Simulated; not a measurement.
Single-point calculation of C₅H₁₂O

The run: single-point calculation of C₅H₁₂O (1-pentanol). Method and program: CCSD/6-31G*, RHF.

A bond length was changed on purpose from its optimised value.

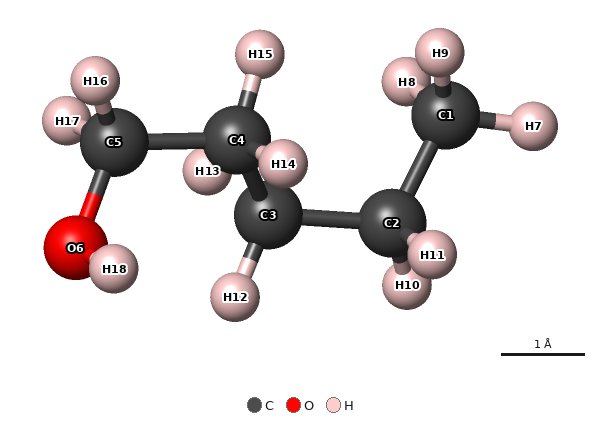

The structure (ball-and-stick view, seen at a tilt; atoms are numbered from 1 in the order of the input). Sticks are drawn by distance; a stretched bond gets none, so the picture shows separate pieces. Bond lengths as drawn: C–C 1.52 Å, C–H 1.09 to 1.10 Å, C–O 1.41 Å and H–O 0.96 Å.

## Key numbers

| quantity | value |
| --- | --- |
| outcome | converged |
| total energy | −272.004389 hartree |
| SCF energy | −271.094637 hartree |
| MP2 energy | −271.930185 hartree |
| CCSD energy | −272.004389 hartree |
| correlation energy | −0.909752 hartree |
| basis functions | 108 |
| T1 diagnostic | 0.011 |
| SCF solution under orbital rotations | stable |
| hardware | 1 thread of Arm Neoverse V2, 24 GiB of memory available, shared host |
| wall time | 53 s |
| peak memory | 1.1 GiB |

## Input file
```yaml
crystal:
  periodic: [false, false, false]
  atoms:
    - {symbol: C, position_ang: [0.790954, -1.620359, 1.600948]}
    - {symbol: C, position_ang: [1.121974, -0.145379, 1.439098]}
    - {symbol: C, position_ang: [0.305714, 0.561531, 0.365458]}
    - {symbol: C, position_ang: [0.543734, 0.040731, -1.043002]}
    - {symbol: C, position_ang: [-0.167086, 0.852211, -2.109762]}
    - {symbol: O, position_ang: [0.250364, 2.202271, -2.158762]}
    - {symbol: H, position_ang: [1.357714, -2.065999, 2.421678]}
    - {symbol: H, position_ang: [-0.272276, -1.761079, 1.817658]}
    - {symbol: H, position_ang: [1.021654, -2.191369, 0.698398]}
    - {symbol: H, position_ang: [0.962644, 0.364781, 2.394688]}
    - {symbol: H, position_ang: [2.188914, -0.032609, 1.211568]}
    - {symbol: H, position_ang: [0.530374, 1.631871, 0.382768]}
    - {symbol: H, position_ang: [-1.295920, 0.425180, 0.721560]}
    - {symbol: H, position_ang: [1.622114, 0.035091, -1.257182]}
    - {symbol: H, position_ang: [0.213284, -0.999969, -1.132182]}
    - {symbol: H, position_ang: [-0.042986, 0.371901, -3.090162]}
    - {symbol: H, position_ang: [-1.240086, 0.886201, -1.900022]}
    - {symbol: H, position_ang: [1.184984, 2.217651, -2.380702]}
basis:
  gaussian: {orbitals: 6-31G_st_-spherical.json}
total_charge: 0
correlation: {method: ccsd, frozen_orbitals: {C: 1, H: 0, O: 1}}
accuracy: high
scf: {omitted_lower_state_checks: [cluster_reference, increment]}
```

Launched with:
```bash
dft run molecule.yaml --threads 1 --pin off --max-ram 3480MiB --events-out events.jsonl --progress --plain --runs-dir runs
```

## What the program printed
```
Functional definition: HF
  name "HF"
  exchange = exact_x
  correlation = 0
these checks for a lower state are left out or cut short: cluster_reference, increment
2824 factors; integrals over basis functions are off by at most 8.5e-9 eV
mean field evaluation 1: about -7373.1465 eV, gradient 3.7e1 eV
mean field evaluation 2: about -7373.1455 eV, gradient 3.7e1 eV
mean field evaluation 4: about -7376.8039 eV, gradient 4.4e0 eV
mean field evaluation 8: about -7376.8609 eV, gradient 2.2e-4 eV
mean field -7376.86086813 eV, -271.0946366879 hartree, gradient 1.5e-8 eV, S^2 0.000000; 0 other end points of the search recorded, 0 dependent functions left out
6 core orbitals not correlated: weight in the atoms' cores, before any rotation towards them, 1.000 or more for the frozen orbitals, at most 0.000 for the correlated occupied ones
reference -7376.86086813 eV, -271.0946366879 hartree; 19, 19 occupied and 83, 83 virtual orbitals, 2824 factors
second order -22.73642633 eV of doubles, -0.00000000 eV of singles
cycle   1  -23.89351259 eV  change    -1.2e0 eV  update   1.1e-1
cycle   2  -24.60894156 eV  change   -7.2e-1 eV  update   3.5e-2
cycle   3  -24.75637243 eV  change   -1.5e-1 eV  update   1.5e-2
cycle   4  -24.75677491 eV  change   -4.0e-4 eV  update   4.0e-3
cycle   5  -24.75607335 eV  change    7.0e-4 eV  update   1.4e-3
cycle   6  -24.75589453 eV  change    1.8e-4 eV  update   4.2e-4
cycle   7  -24.75565158 eV  change    2.4e-4 eV  update   1.3e-4
cycle   8  -24.75561111 eV  change    4.0e-5 eV  update   3.9e-5
cycle   9  -24.75562363 eV  change   -1.3e-5 eV  update   1.4e-5
cycle  10  -24.75562484 eV  change   -1.2e-6 eV  update   4.1e-6
cycle  11  -24.75562366 eV  change    1.2e-6 eV  update   1.5e-6
cycle  12  -24.75562529 eV  change   -1.6e-6 eV  update   5.6e-7
cycle  13  -24.75562553 eV  change   -2.4e-7 eV  update   2.1e-7
cycle  14  -24.75562580 eV  change   -2.7e-7 eV  update   9.4e-8
cycle  15  -24.75562590 eV  change   -9.2e-8 eV  update   4.8e-8
cycle  16  -24.75562593 eV  change   -3.8e-8 eV  update   3.3e-8
cycle  17  -24.75562606 eV  change   -1.3e-7 eV  update   1.3e-7
cycle  18  -24.75562614 eV  change   -7.4e-8 eV  update   3.1e-8
cycle  19  -24.75562616 eV  change   -2.4e-8 eV  update   9.4e-9
cycle  20  -24.75562617 eV  change   -7.6e-9 eV  update   3.4e-9
cycle  21  -24.75562617 eV  change   -1.6e-9 eV  update   1.2e-9
Total energy: -7401.61649430 eV, -272.0043891697 hartree
Checks for a lower state left out: cluster_reference, increment
```
